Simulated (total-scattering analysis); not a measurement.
# G(r) of liquid Zr

The sample is liquid Zr at 2430 K, 1000 atoms in a periodic box. The method: classical molecular dynamics, EAM Zr potential (Mendelev and Ackland, Philos. Mag. Lett. 87, 349 (2007)). The density is 5.94 g/cm³. All curves are averages over 8.0 ps. How it was made: 1000 atoms placed at random at 6.06 g/cm³, melted at 2870 K for 8 ps, cooled at 100 K/ps.

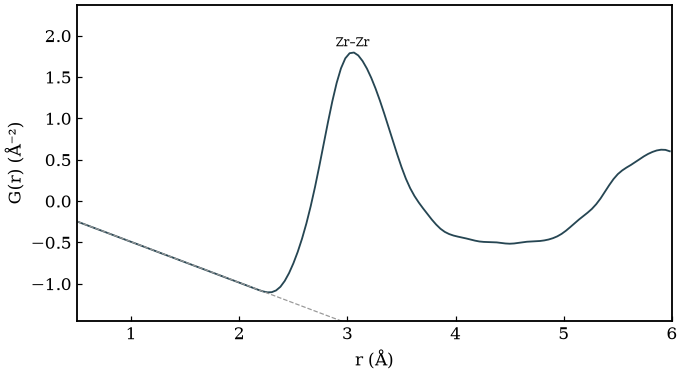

The first peak marks the nearest neighbours, whose g(r) is highest at 3.00 Å; up to the first minimum of g(r), at 4.26 Å, there are 12.3 of them. g(r) is still 0.8 there, so the count depends on where the shell is taken to end. The dashed line is −4πρ₀r, with 0.0392 atoms per Å³; G(r) runs along it at small r, where there are no pairs. The curve includes the broadening of a measurement up to Q = 30 Å⁻¹ with a Lorch window.

Values given without a source come from calculations.

Cost of the run (LAMMPS, dynamics of 37434 steps in all, Zr, 1000 atoms): 53 s of wall time on 1 thread of Intel Xeon 6975P-C (Granite Rapids), shared host.
